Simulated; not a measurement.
# Geometry relaxation, with input and output: Ir

System: Ir (Fm-3m, 1 atom in the cell).
Method: DFT, PBE, PAW with the program's default frozen-core files, scalar-relativistic, no spin polarisation.

The structure was built on a prototype by a generator; it need not be a known phase. It belongs to a series of runs on one base structure; here: cell relaxed at zero pressure.

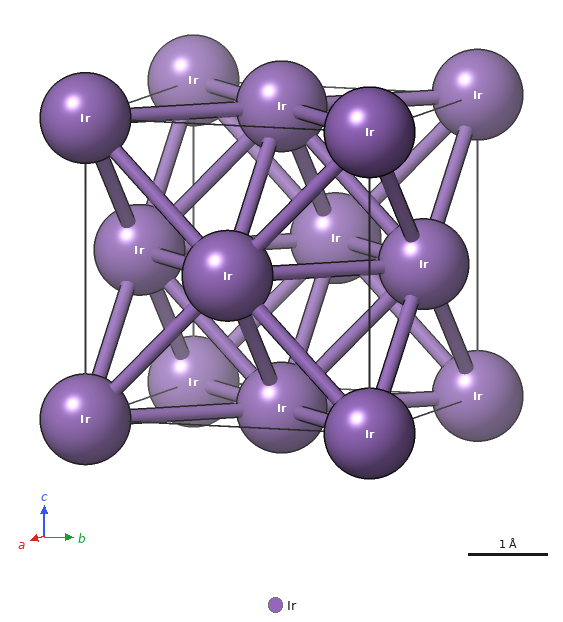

Figure 1. The input geometry (ball-and-stick view of the cell 4 times as large as that of the calculation, set on its symmetry axes, seen slightly off an axis). An atom can appear more than once, as a periodic image.

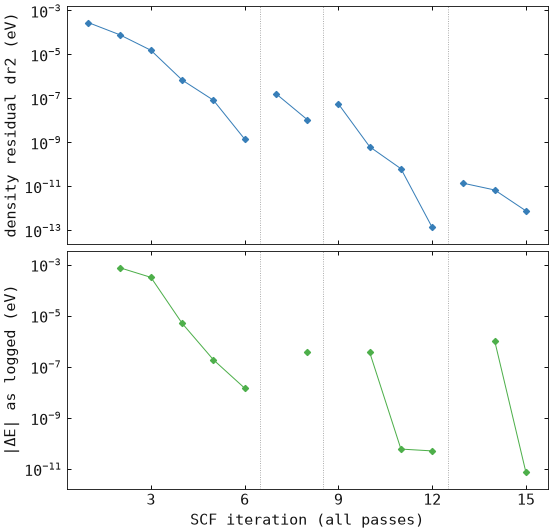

Figure 2. Convergence of the self-consistent field: density residual dr2 and size of the energy change against the SCF iteration. The dotted lines part the SCF passes of the relaxation: geometry steps, rejected trials and re-solves on a re-selected basis. The passes take 6, 2, 4 and 3 iterations.

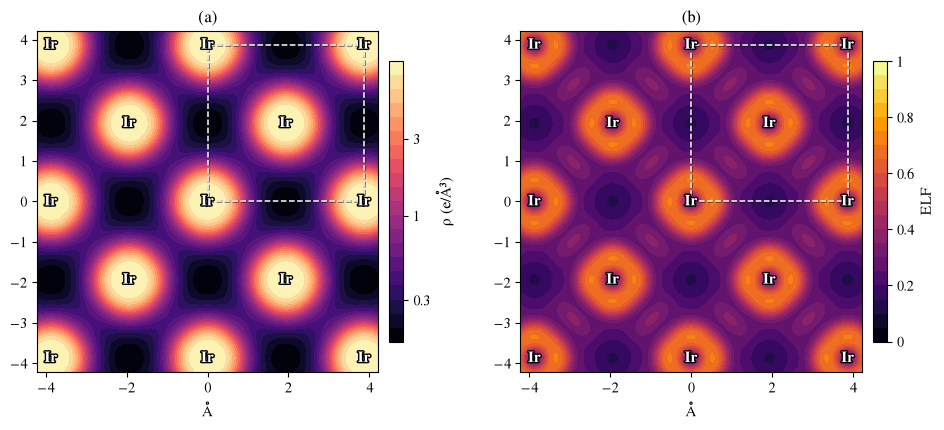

Figure 3. (a) valence charge density (pseudo); (b) ELF on the (010) plane of the conventional cell. The section cuts through Ir sites. Ir–Ir (2.74 Å): the density is about 0.43 e/Å³ at the midpoint; the ELF is about 0.35 at the midpoint, which marks metallic bonding. Away from the nuclei the density in this plane falls to 0.17 e/Å³ at its lowest. The strong features right at Ir lie inside the PAW spheres (semicore, d or f shells) and say nothing about bonding. Core electrons are frozen (PAW), so the fields are smoothed inside the atomic spheres.

The input that produced these results follows, with the program's output.

Input
```yaml
crystal:
  lattice:
    - [0.0, 1.93574972, 1.93574972]
    - [1.93574972, 0.0, 1.93574972]
    - [1.93574972, 1.93574972, 0.0]
  atoms:
    - { symbol: Ir, position: [0.0, 0.0, 0.0] }
kpoints:
  mp_grid: { grid: [18, 18, 18] }
scf:
  occupations: { method: fermi_dirac, width: 0.08 }
hamiltonian:
  xc: pbe
  pseudopotentials: { kind: paw }
output:
  forces: true
  stress: true
  write_density: true
  write_potential: true
  elf: true
  volumetric_format: npy
relax:
  f_tol: 0.005
  max_steps: 40
  cell: {}
```

Launch command:
```bash
dft run input.yaml --threads 1 --pin off --max-ram 3584MiB --backend cpu --events-out ev --progress --plain --runs-dir out
```

What the program printed
```
Engine: dft, aarch64-unknown-linux-gnu
Pseudopotentials: kind: paw
Pseudopotential: Ir, paw, valence charge 17, recommended cutoff 420 eV (normal), Ir.paw
Functional definition: PBE
  parameter kappa = 0.804
  parameter beta = 0.06672455060314922
  exchange = pbe_x(kappa = kappa, mu = beta*pi^2/3)
  correlation = pbe_c(beta = beta)
Crystal: 1 atoms, lattice volume = 14.507 Å³
Basis set: ecut = 420 eV, 283 PW (Γ), exchange–correlation on 40×40×40 points (8 copies of the dense FFT grid, shifted against one another)
Bands: 13, of which v1, the nominal top of the filled ones, is band 9 counted from 1 (8 counted from 0)
Symmetry: 48 space group operations
Space group: Fm-3m (ITA 225), of the structure as read, at distance tolerance 2.4e-5 Å
k-points: 195 of 5832
Non-local potential: Ir, projectors of the file, l = 0: 3, l = 1: 2, l = 2: 2, l = 3: 1
PAW form: soft (Blöchl's): semilocal exchange-correlation on the pseudo side does not see the compensation charge
PAW one-centre angular grid: Ir, 590 points (default); XC on 64 Gauss nodes
Initial density: superposition of atomic densities (neutral atoms: chi_scale 0, normalization atom), corrected by the library's trained network
Initial wavefunctions: pseudopotential atomic-orbital guess
Functional: x = pbe(κ = 0.804, μ = 0.2195149727645171), c = pbe(β = 0.06672455060314922)
SCF iter   1: F=—  HF=-11935.320362 eV  |F-HF|=—  |Δ(HF+E_count)|=         —  Δρ=3.90e-3  dr2=2.80e-4  ethr=1.77e-3  ⟨swp⟩=5.0  Hψ=12801  notcnv=0
preconditioner: auto → none  [metal: Δε(μ)=0.017 eV  Ē_g=13.921 eV  σ=0.080 eV  W_gap=0.05  n_scr=0 (ndim 8)  ℏωp=29.2 eV  f_vac=0.000  D(μ)=0.97/eV (n_scr^D=14)]
SCF iter   2: F=—  HF=-11935.321113 eV  |F-HF|=—  |Δ(HF+E_count)|=   7.51e-4  Δρ=2.02e-3  dr2=7.87e-5  ethr=1.65e-6  ⟨swp⟩=2.5  Hψ=5425  notcnv=0
SCF iter   3: F=—  HF=-11935.321427 eV  |F-HF|=—  |Δ(HF+E_count)|=   3.14e-4  Δρ=3.32e-4  dr2=1.54e-5  ethr=4.63e-7  ⟨swp⟩=2.0  Hψ=3432  notcnv=0
SCF iter   4: F=—  HF=-11935.321422 eV  |F-HF|=—  |Δ(HF+E_count)|=   4.98e-6  Δρ=8.25e-5  dr2=6.80e-7  ethr=9.07e-8  ⟨swp⟩=2.3  Hψ=3431  notcnv=0
iter 5 did not close the SCF: its close was put off for the readings that it lacked (scf_convergence_deferred on its scf_iter line)
SCF iter   5: F=-11935.321422 eV  HF=-11935.321422 eV  |F-HF|=3.32e-8  |Δ(HF+E_count)|=   1.87e-7  Δρ=3.17e-5  dr2=8.22e-8  ethr=4.00e-9  ⟨swp⟩=1.4  Hψ=2877  notcnv=0
SCF iter   6: F=-11935.321422 eV  HF=-11935.321422 eV  |F-HF|=9.84e-10  |Δ(HF+E_count)|=   1.45e-8  Δρ=3.45e-6  dr2=1.39e-9  ethr=4.84e-10  ⟨swp⟩=5.2  Hψ=12761  notcnv=0
SCF 1 converged in 6 iterations: F = -11935.321422 eV  dr2 = 1.39e-9
  greatest PAW one-centre occupation: 1.000 electrons in one spin orbital (limit 2), on the Ir atom at site 0 (counted from 0), in its partial waves of l = 0
relax step   1: F+E_penalty+E_count = -11935.32142171 eV  Δ(F+E_penalty+E_count) = +0.000e0 eV  max|allowed force component| = 0.000e0 eV/Å  Δτ_max = 0.0000 Å  P = -0.103 GPa  Ω = 14.507 Å³  (6 SCF iters, dr2 threshold 1.00e-7 eV, accepted)
Crystal: 1 atoms, lattice volume = 14.495 Å³
Initial density: handed on by an earlier stage of this run
Initial wavefunctions: those handed on with the density
iter 1 solved again at ethr=7.99e-10 eV; its pass at ethr=3.10e-3 eV (dr2=1.36e-7 eV) is discarded
SCF iter   1: F=—  HF=-11935.321425 eV  |F-HF|=—  |Δ(HF+E_count)|=         —  Δρ=4.11e-5  dr2=1.63e-7  ethr=7.99e-10  ⟨swp⟩=2.0  Hψ=16124  notcnv=0
preconditioner: auto → none  [metal: Δε(μ)=0.017 eV  Ē_g=13.931 eV  σ=0.080 eV  W_gap=0.05  n_scr=0 (ndim 8)  ℏωp=29.3 eV  f_vac=0.000  D(μ)=0.97/eV (n_scr^D=14)]
SCF iter   2: F=-11935.321425 eV  HF=-11935.321425 eV  |F-HF|=5.23e-9  |Δ(HF+E_count)|=   3.68e-7  Δρ=1.66e-5  dr2=1.08e-8  ethr=1.57e-10  ⟨swp⟩=5.0  Hψ=13437  notcnv=0
SCF 2 converged in 2 iterations: F = -11935.321425 eV  dr2 = 1.08e-8
relax step   2: F+E_penalty+E_count = -11935.32142451 eV  Δ(F+E_penalty+E_count) = -2.800e-6 eV  max|allowed force component| = 0.000e0 eV/Å  Δτ_max = 0.0000 Å  P = +0.193 GPa  Ω = 14.495 Å³  energy of the carried Pulay correction = +6.274e-6 eV  (2 SCF iters, dr2 threshold 2.66e-8 eV, rejected (line search))
Crystal: 1 atoms, lattice volume = 14.503 Å³
iter 1 solved again at ethr=2.36e-10 eV; its pass at ethr=3.10e-3 eV (dr2=4.01e-8 eV) is discarded
SCF iter   1: F=—  HF=-11935.321426 eV  |F-HF|=—  |Δ(HF+E_count)|=         —  Δρ=1.97e-5  dr2=5.55e-8  ethr=2.36e-10  ⟨swp⟩=2.6  Hψ=16921  notcnv=0
preconditioner: auto → none  [metal: Δε(μ)=0.017 eV  Ē_g=13.925 eV  σ=0.080 eV  W_gap=0.05  n_scr=0 (ndim 8)  ℏωp=29.3 eV  f_vac=0.000  D(μ)=0.97/eV (n_scr^D=14)]
SCF iter   2: F=—  HF=-11935.321425 eV  |F-HF|=—  |Δ(HF+E_count)|=   3.64e-7  Δρ=3.08e-6  dr2=6.25e-10  ethr=2.36e-10  ⟨swp⟩=2.2  Hψ=3898  notcnv=0
SCF iter   3: F=—  HF=-11935.321425 eV  |F-HF|=—  |Δ(HF+E_count)|=  6.00e-11  Δρ=1.29e-6  dr2=6.25e-11  ethr=1.00e-12  ⟨swp⟩=5.2  Hψ=9781  notcnv=0
SCF iter   4: F=-11935.321425 eV  HF=-11935.321425 eV  |F-HF|=1.82e-12  |Δ(HF+E_count)|=  5.09e-11  Δρ=6.15e-8  dr2=1.33e-13  ethr=1.00e-12  ⟨swp⟩=5.0  Hψ=9287  notcnv=0
SCF 3 converged in 4 iterations: F = -11935.321425 eV  dr2 = 1.33e-13
relax step   3: F+E_penalty+E_count = -11935.32142529 eV  Δ(F+E_penalty+E_count) = -3.577e-6 eV  max|allowed force component| = 0.000e0 eV/Å  Δτ_max = 0.0000 Å  P = -0.000 GPa  Ω = 14.503 Å³  energy of the carried Pulay correction = +2.183e-6 eV  (4 SCF iters, accepted)
Initial wavefunctions: pseudopotential atomic-orbital guess (no wavefunctions were taken with the density)
iter 1 solved again at ethr=2.77e-8 eV; its pass at ethr=3.10e-3 eV (dr2=4.71e-6 eV) is discarded
SCF iter   1: F=—  HF=-11935.321425 eV  |F-HF|=—  |Δ(HF+E_count)|=         —  Δρ=8.08e-7  dr2=1.36e-11  ethr=2.77e-8  ⟨swp⟩=3.0  Hψ=19549  notcnv=0
eigensolver tolerance schedule: the retry pair's looser diagonalisation over-reported the residual by 347385.60 of it (diagonalisation noise at an unbounded share of the residual, at the tolerance the schedule requests for it); recorded, not acted on — ethr = c·dr2/N_el stays at c = 1.0e-1
SCF iter   2: F=—  HF=-11935.321424 eV  |F-HF|=—  |Δ(HF+E_count)|=   1.02e-6  Δρ=4.18e-7  dr2=6.73e-12  ethr=1.00e-12  ⟨swp⟩=4.9  Hψ=15369  notcnv=0
SCF iter   3: F=-11935.321424 eV  HF=-11935.321424 eV  |F-HF|=1.82e-12  |Δ(HF+E_count)|=  7.28e-12  Δρ=1.46e-7  dr2=7.53e-13  ethr=1.00e-12  ⟨swp⟩=3.7  Hψ=9518  notcnv=0
SCF 4 converged in 3 iterations: F = -11935.321424 eV  dr2 = 7.53e-13
relax step   4: F+E_penalty+E_count = -11935.32142359 eV  Δ(F+E_penalty+E_count) = +1.691e-6 eV  max|allowed force component| = 0.000e0 eV/Å  Δτ_max = 0.0000 Å  P = -0.000 GPa  Ω = 14.503 Å³  stress off target by 4.13e-5 GPa  SCF on the basis re-selected at this cell (its energy is not comparable with the rows above)  (3 SCF iters)
basis re-selected at this cell: Δ(F+E_penalty+E_count) = +1.691e-6 eV, ΔP = +0.000 GPa vs the last step (what re-selecting the basis moved, of the pressure what is left beyond the Pulay correction that the steps carried, after the strain that the cell walked since its last selection, with what the two solves' SCF thresholds leave and, on support functions, any second-order correction that the steps lacked; it is no measure of the basis error at this ecutwfc). This SCF's stress stands 4.13e-5 GPa from its target on what of the cell is left free (relax.cell.stress_tol is 5.00e-2 GPa) and its largest allowed force component is 0.00e0 eV/Å (relax.f_tol is 5.00e-3 eV/Å): within both
SCF converged after 3 iterations
Free energy (F): -11935.321424 eV
Harris-Foulkes:  -11935.321424 eV  (|F-HF|=1.82e-12)
Internal energy: -11935.301174 eV  (E = F + TS)
E sigma→0 (E₀):  -11935.311299 eV
Entropy (-TS):   -0.020249 eV (-20.249 meV/atom)
Fermi energy:    25.047298 eV
--- Per-component energies (eV) ---
  E_band       = -93.992111
  E_kinetic    = 622.425182
  E_local      = -1092.141411  (includes V_loc(G=0)·N_el)
  E_nonlocal   = 72.528128
  E_hartree    = 417.437165
  E_xc         = -267.832614
  E_vxc        = -299.916628  (∫ρ·V_xc dr)
  E_paw        = -9223.325611  (= ΣΔE_a)
  E_vpaw       = -231.761786  (= ΣTr[D̂ρ^β])
  E_aug_tail   = 0.000054  (compensation charges beyond the density's cutoff)
  E_ewald      = -2464.392068
  E_smearing   = -0.020249  (= −TS)
  E_closure    = 0.000000  (closes the sum)
  Σ components = -11935.321424   (vs F -11935.321424, Δ=0.00e0)
--- Forces (eV/Å), atoms counted from 1 ---
  atom   1  Ir     0.00000000     0.00000000     0.00000000
  max |Σ_I F_I| component: 4.93e-32 eV/Å
--- Stress (GPa, compression-positive) ---
       -0.000041      -0.000000      -0.000000
       -0.000000      -0.000041       0.000000
       -0.000000       0.000000      -0.000041
  P = ⅓ Tr σ = -0.0000 GPa (-0.000 kbar)
--- Band table (eV; the first three rows and the last of 195) ---
  k-point 0: bands = ["-67.7679", "-24.2751", "-24.2751", "-24.2751", "14.1686", "21.2882", "21.2882", "21.2882", "23.8786", "23.8786", "38.7047", "44.0791", "44.0791"]
  k-point 1: bands = ["-67.7661", "-24.2978", "-24.2783", "-24.2783", "14.3035", "21.2164", "21.3460", "21.3460", "23.8409", "23.8409", "38.9360", "43.4327", "44.3012"]
  k-point 2: bands = ["-67.7610", "-24.3626", "-24.2872", "-24.2872", "14.6942", "21.0322", "21.4974", "21.4974", "23.7588", "23.7588", "39.5725", "42.1081", "44.9491"]
  k-point 194: bands = ["-67.6898", "-24.7891", "-24.7173", "-24.5504", "18.9195", "19.8385", "20.8578", "23.3981", "26.4631", "32.9905", "33.2080", "34.4932", "38.0416"]
--- Relaxed structure (3 steps of the walk, 2 accepted, 1 SCFs on fresh bases) ---
  F+E_penalty+E_count = -11935.32142359 eV   max|allowed force component| = 0.000e0 eV/Å   (the final SCF, on the basis selected at the relaxed cell)
  cell:  # Å, volume = 14.5027 Å³
    - [1.9107645123358462e-35, 1.935557708831622, 1.935557708831622]
    - [1.935557708831622, -1.9107645123358462e-35, 1.935557708831622]
    - [1.935557708831622, 1.935557708831622, 0.0]
  atoms:
    - { symbol: Ir, position: [0.0, 0.0, 0.0] }
```

File rho_z.tsv
```
# z_ang	rho[e/angstrom^3]
# format = dft-planar-average/11
# lattice	0.000000000	1.935557709	1.935557709
# lattice	1.935557709	-0.000000000	1.935557709
# lattice	1.935557709	1.935557709	0.000000000
# sites	1
# site	77	0.000000000	0.000000000	0.000000000
0.000000	2.183553e0
0.136865	2.133659e0
0.273729	1.980110e0
0.410594	1.724388e0
0.547458	1.396958e0
0.684323	1.057702e0
0.821188	7.678241e-1
0.958052	5.626596e-1
1.094917	4.419748e-1
1.231781	3.825759e-1
1.368646	3.646825e-1
1.505511	3.825759e-1
1.642375	4.419748e-1
1.779240	5.626596e-1
1.916104	7.678241e-1
2.052969	1.057702e0
2.189834	1.396958e0
2.326698	1.724388e0
2.463563	1.980110e0
2.600427	2.133659e0
```

File v_z.tsv
```
# z_ang	v_es[eV]	v_tot[eV]
# format = dft-planar-average/11
# xc	pbe
# density_cutoff_ev	1680
# datasets	Ir=:simpson_from_first_knot:soft
# lattice	0.000000000	1.935557709	1.935557709
# lattice	1.935557709	-0.000000000	1.935557709
# lattice	1.935557709	1.935557709	0.000000000
# sites	1
# site	77	0.000000000	0.000000000	0.000000000
0.000000	6.382927e-1	-1.673403e1
0.136865	1.174067e0	-1.607718e1
0.273729	2.725023e0	-1.414944e1
0.410594	5.144465e0	-1.108880e1
0.547458	8.238669e0	-7.121953e0
0.684323	1.177128e1	-2.570992e0
0.821188	1.542294e1	2.105868e0
0.958052	1.876515e1	6.335801e0
1.094917	2.134308e1	9.570205e0
1.231781	2.286402e1	1.147985e1
1.368646	2.333877e1	1.208056e1
1.505511	2.286402e1	1.147985e1
1.642375	2.134308e1	9.570205e0
1.779240	1.876515e1	6.335801e0
1.916104	1.542294e1	2.105868e0
2.052969	1.177128e1	-2.570992e0
2.189834	8.238669e0	-7.121953e0
2.326698	5.144465e0	-1.108880e1
2.463563	2.725023e0	-1.414944e1
2.600427	1.174067e0	-1.607718e1
```

Trajectory as extended XYZ (Å, eV, eV/Å), 4 frames, from step=1 to step=4
```
1
Lattice="0.0000 1.9358 1.9358 1.9358 0.0000 1.9358 1.9358 1.9358 0.0000" Properties=species:S:1:pos:R:3:forces:R:3 step=1 energy=-11935.32142 pressure_GPa=-0.10
Ir    0.0000    0.0000    0.0000    0.0000   0.0000   0.0000
1
Lattice="0.0000 1.9352 1.9352 1.9352 0.0000 1.9352 1.9352 1.9352 0.0000" Properties=species:S:1:pos:R:3:forces:R:3 step=2 energy=-11935.32143 pressure_GPa=0.19 accepted=F
Ir    0.0000    0.0000    0.0000    0.0000   0.0000   0.0000
1
Lattice="0.0000 1.9356 1.9356 1.9356 0.0000 1.9356 1.9356 1.9356 0.0000" Properties=species:S:1:pos:R:3:forces:R:3 step=3 energy=-11935.32143 pressure_GPa=-0.00
Ir    0.0000    0.0000    0.0000    0.0000   0.0000   0.0000
1
Lattice="0.0000 1.9356 1.9356 1.9356 0.0000 1.9356 1.9356 1.9356 0.0000" Properties=species:S:1:pos:R:3:forces:R:3 step=4 energy=-11935.32142 pressure_GPa=-0.00
Ir    0.0000    0.0000    0.0000    0.0000   0.0000   0.0000
```

Results in brief

- outcome: converged
- space group (tolerance 0.01 Å): Fm-3m (225)
- electrons treated: 17
- free energy: −11935.3214 eV
- Fermi energy: 25.047 eV
- pressure: 0.00 GPa
- final volume: 14.50 Å³
- largest force (length of the vector) at the end: under 0.001 eV/Å
- final cell: a = 2.737 Å, b = 2.737 Å, c = 2.737 Å, α = 60.00°, β = 60.00°, γ = 60.00°
- hardware: 1 thread of Arm Neoverse N1, 24 GiB of memory available, shared host
- wall time: 12 s
- peak memory: 0.31 GiB

Spin–orbit coupling is left out, which matters for Ir.
